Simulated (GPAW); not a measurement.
# C2H4P (charge +1): geometry relaxation

- system: C2H4P, charge +1
- method: OLYP/real-space grid, RKS, scalar-relativistic datasets (GPAW 26.7.0)

The geometry comes from this level: GFN2-xTB.

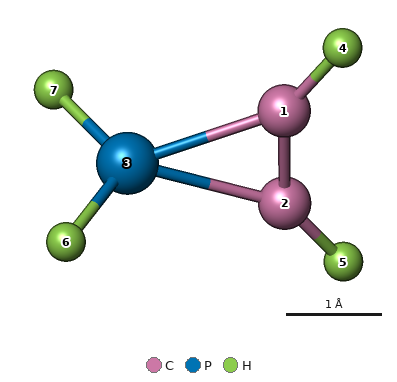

**Figure 1.** The structure as given in the input (ball-and-stick view, seen at a tilt; atoms are numbered from 1 in the order of the input). Bond lengths as drawn: C–C 1.33 Å, C–H 1.07 Å, C–P 1.78 Å and H–P 1.38 Å.

**Input file (run.py)**
```python
from ase.io import read, write
from ase.optimize import BFGS
from gpaw import GPAW, setup_paths
from gpaw.atom.configurations import parameters
from gpaw.atom.generator import Generator

# Set up the molecule
mol = read('mol.sdf')
mol.center(vacuum=5.0)

# Generate the setups first
for symbol in ['C', 'H', 'P']:
    Generator(symbol, xcname='GGA_X_OPTX+GGA_C_LYP', scalarrel=True, nofiles=True, txt=None).run(**parameters[symbol])
setup_paths.insert(0, '.')

# Calculator
dft = GPAW(mode='fd',
           h=0.16,
           xc='GGA_X_OPTX+GGA_C_LYP',
           charge=1,
           maxiter=100,
           poissonsolver={'name': 'MomentCorrectionPoissonSolver', 'poissonsolver': 'fast', 'moment_corrections': 9},
           symmetry='off',
           txt='mol.txt')
mol.calc = dft

opt = BFGS(mol, trajectory='mol.traj')
converged = opt.run(fmax=0.03, steps=40)
print('Converged:', converged)
print(f'Final energy            {mol.get_potential_energy():.5f} eV')
print(f'r(H3-C0): {mol.get_distance(3, 0):.4f} Ang')
print(f'r(C1-C0): {mol.get_distance(1, 0):.4f} Ang')
write('relaxed.xyz', mol)
```

**File mol.sdf**
```

     RDKit          3D

  7  7  0  0  0  0  0  0  0  0999 V2000
   -0.7785   -0.5666   -0.2346 C   0  0  0  0  0  0  0  0  0  0  0  0
   -0.2490    0.5021   -0.8185 C   0  0  0  0  0  0  0  0  0  0  0  0
    0.6413    0.0415    0.6553 P   0  0  0  0  0  0  0  0  0  0  0  0
   -1.5612   -1.2974   -0.2896 H   0  0  0  0  0  0  0  0  0  0  0  0
   -0.3286    1.1795   -1.6459 H   0  0  0  0  0  0  0  0  0  0  0  0
    0.4338    0.7663    1.8109 H   0  0  0  0  0  0  0  0  0  0  0  0
    1.8421   -0.6255    0.5224 H   0  0  0  0  0  0  0  0  0  0  0  0
  2  1  2  0
  3  2  1  0
  3  1  1  0
  4  1  1  0
  5  2  1  0
  6  3  1  0
  7  3  1  0
M  CHG  1   3   1
M  END
$$$$
```

Run on 1 thread of Arm Neoverse V2, 24 GiB of memory available, shared host.

Launch command:
```bash
python run.py > run.log
```

**Log**
```
Step     Time          Energy          fmax
BFGS:    0 00:00:00      -26.693112        1.964403
BFGS:    1 00:00:29      -26.714577        2.031615
BFGS:    2 00:00:56      -26.741980        0.216105
BFGS:    3 00:01:17      -26.744354        0.172724
BFGS:    4 00:01:41      -26.749894        0.188416
BFGS:    5 00:02:02      -26.751271        0.118117
BFGS:    6 00:02:23      -26.751931        0.075844
BFGS:    7 00:02:44      -26.752309        0.047102
BFGS:    8 00:03:02      -26.752474        0.022164
Converged: True
Final energy            -26.75247 eV
r(H3-C0): 1.0861 Ang
r(C1-C0): 1.3242 Ang
```

**Trajectory as extended XYZ (Å, eV, eV/Å), 9 frames, from step=0 to step=8**
```
7
Properties=species:S:1:pos:R:3:forces:R:3 step=0 energy=-26.69311
C     5.7827    5.7308    6.4113    0.8542   0.8989  -0.0470
C     6.3122    6.7995    5.8274    0.0005  -0.8353   0.9007
P     7.2025    6.3389    7.3012   -1.3721  -0.0987  -1.4023
H     5.0000    5.0000    6.3563   -0.2952  -0.3812   0.0608
H     6.2326    7.4769    5.0000    0.0458   0.3553  -0.3261
H     6.9950    7.0637    8.4568    0.1635   0.2777   0.6274
H     8.4033    5.6719    7.1683    0.6205  -0.2117   0.1785
7
Properties=species:S:1:pos:R:3:forces:R:3 step=1 energy=-26.71458
C     5.7949    5.7436    6.4106   -1.1945  -1.5796   0.4311
C     6.3122    6.7876    5.8403    0.3692   1.5410  -1.2714
P     7.1829    6.3375    7.2812    0.1593   0.0048   0.1876
H     4.9958    4.9946    6.3572    0.3072   0.2200   0.0656
H     6.2333    7.4820    4.9953    0.0699  -0.2049   0.3109
H     6.9973    7.0677    8.4658    0.1611   0.0017   0.1280
H     8.4122    5.6689    7.1708    0.1193   0.0263   0.1539
7
Properties=species:S:1:pos:R:3:forces:R:3 step=2 energy=-26.74198
C     5.7873    5.7329    6.4142   -0.0785   0.0850  -0.1825
C     6.3154    6.7982    5.8321   -0.1622  -0.0946  -0.0808
P     7.1800    6.3372    7.2784    0.0585  -0.0009   0.0810
H     4.9975    4.9953    6.3579   -0.0498  -0.1138   0.0415
H     6.2340    7.4813    4.9970    0.0350   0.1060  -0.0669
H     6.9992    7.0685    8.4688    0.1720  -0.0479   0.0492
H     8.4151    5.6684    7.1727    0.0420   0.0700   0.1634
7
Properties=species:S:1:pos:R:3:forces:R:3 step=3 energy=-26.74435
C     5.7857    5.7333    6.4118   -0.0526   0.0449  -0.1103
C     6.3133    6.7976    5.8304   -0.0932  -0.0490  -0.0497
P     7.1809    6.3372    7.2797   -0.0354  -0.0071  -0.0219
H     4.9970    4.9938    6.3585   -0.0429  -0.1023   0.0378
H     6.2345    7.4827    4.9962    0.0325   0.0959  -0.0594
H     7.0017    7.0679    8.4695    0.1569  -0.0352   0.0605
H     8.4157    5.6694    7.1751    0.0522   0.0591   0.1537
7
Properties=species:S:1:pos:R:3:forces:R:3 step=4 energy=-26.74989
C     5.7789    5.7340    6.4035   -0.0048  -0.0699   0.0698
C     6.3061    6.7965    5.8237    0.0585   0.0715  -0.0073
P     7.1796    6.3368    7.2795   -0.1280  -0.0111  -0.1378
H     4.9943    4.9865    6.3615   -0.0082  -0.0421   0.0138
H     6.2371    7.4895    4.9924    0.0188   0.0348  -0.0142
H     7.0138    7.0654    8.4745    0.0865  -0.0352   0.0053
H     8.4201    5.6737    7.1868   -0.0088   0.0488   0.0895
7
Properties=species:S:1:pos:R:3:forces:R:3 step=5 energy=-26.75127
C     5.7761    5.7334    6.4009    0.0159  -0.0528   0.0697
C     6.3038    6.7969    5.8207    0.0580   0.0485   0.0209
P     7.1771    6.3364    7.2774   -0.0773  -0.0016  -0.0893
H     4.9930    4.9826    6.3630    0.0048  -0.0144   0.0029
H     6.2385    7.4930    4.9904    0.0097   0.0074   0.0040
H     7.0204    7.0637    8.4768    0.0489  -0.0460  -0.0399
H     8.4219    5.6764    7.1932   -0.0519   0.0466   0.0508
7
Properties=species:S:1:pos:R:3:forces:R:3 step=6 energy=-26.75193
C     5.7749    5.7326    6.4004    0.0206  -0.0153   0.0315
C     6.3033    6.7975    5.8195    0.0221   0.0091   0.0241
P     7.1749    6.3363    7.2753   -0.0174   0.0047  -0.0235
H     4.9924    4.9804    6.3639    0.0121   0.0031  -0.0027
H     6.2394    7.4950    4.9895    0.0037  -0.0107   0.0179
H     7.0246    7.0620    8.4771    0.0220  -0.0419  -0.0549
H     8.4217    5.6786    7.1974   -0.0607   0.0371   0.0263
7
Properties=species:S:1:pos:R:3:forces:R:3 step=7 energy=-26.75231
C     5.7750    5.7320    6.4009    0.0129   0.0058   0.0008
C     6.3035    6.7979    5.8197   -0.0064  -0.0131   0.0142
P     7.1738    6.3363    7.2740    0.0114   0.0058   0.0109
H     4.9924    4.9796    6.3641    0.0148   0.0094  -0.0040
H     6.2398    7.4955    4.9895    0.0011  -0.0157   0.0215
H     7.0266    7.0604    8.4760    0.0075  -0.0255  -0.0386
H     8.4203    5.6802    7.1995   -0.0405   0.0200   0.0134
7
Properties=species:S:1:pos:R:3:forces:R:3 step=8 energy=-26.75247
C     5.7754    5.7318    6.4014    0.0033   0.0076  -0.0096
C     6.3037    6.7979    5.8202   -0.0154  -0.0154   0.0041
P     7.1735    6.3364    7.2736    0.0118   0.0032   0.0141
H     4.9928    4.9796    6.3640    0.0121   0.0064  -0.0037
H     6.2400    7.4952    4.9901    0.0000  -0.0113   0.0161
H     7.0274    7.0593    8.4746    0.0005  -0.0063  -0.0107
H     8.4188    5.6812    7.2004   -0.0115   0.0028   0.0075
```

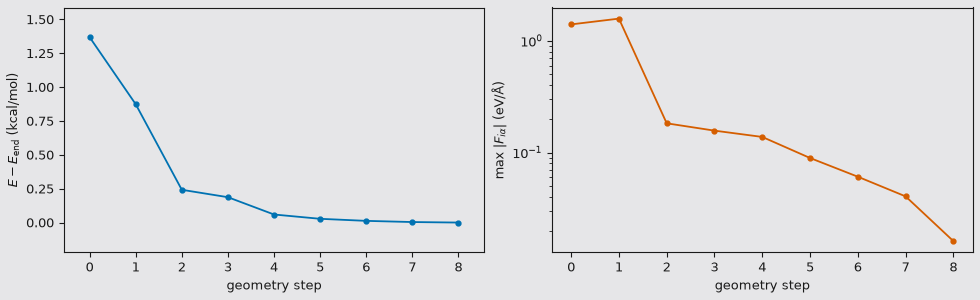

**Figure 2.** Progress of the relaxation, step by step (steps are counted from 0).

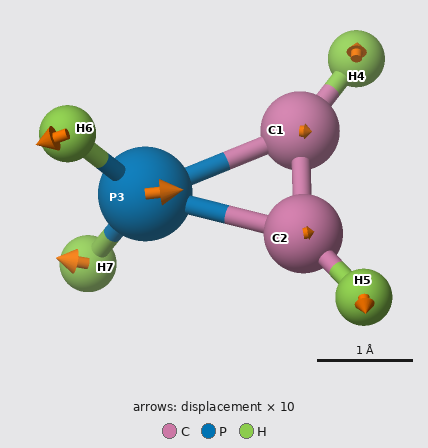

**Figure 3.** The starting structure with the displacements as orange arrows, magnified 10 times (ball-and-stick view, seen at a tilt). The two geometries are laid on each other by the best rigid fit. After 8 geometry steps the energy has fallen by 1.37 kcal/mol. Largest force component: 1.4 eV/Å at the start, 0.016 eV/Å at the end. The atom that moves furthest after the best rigid fit is P3 (0.041 Å). Largest moves by element: P 0.041 Å, H 0.037 Å, C 0.013 Å. Distances before and after: P3–H6 1.380 → 1.409 Å, C1–P3 1.783 → 1.755 Å, C1–H4 1.072 → 1.086 Å. Among the angles that change: H6–P3–H7 117.7° → 112.0°, C1–P3–H6 118.5° → 121.2°. (Atoms are counted from 1 in the order of the input.)

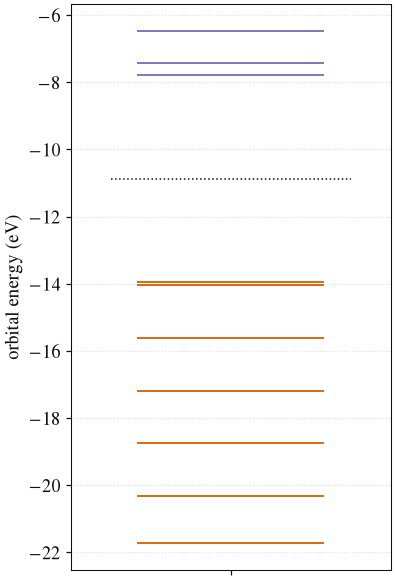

**Figure 4.** Orbital energies near the frontier; the dotted line parts filled from empty levels, and levels within 0.02 eV of each other stand side by side. Highest filled −13.95 eV, lowest empty −7.79 eV, 6.16 eV apart.

**Results in brief**

- outcome: converged
- energy relative to the program's reference atoms: −26.7525 eV
- largest force: 0.022 eV/Å
- HOMO: −13.95 eV
- LUMO: −7.79 eV
- wall time: 3.8 min
- peak memory: 1.5 GiB

Further notes kept with the run: datasets made with stock radii, not tested.
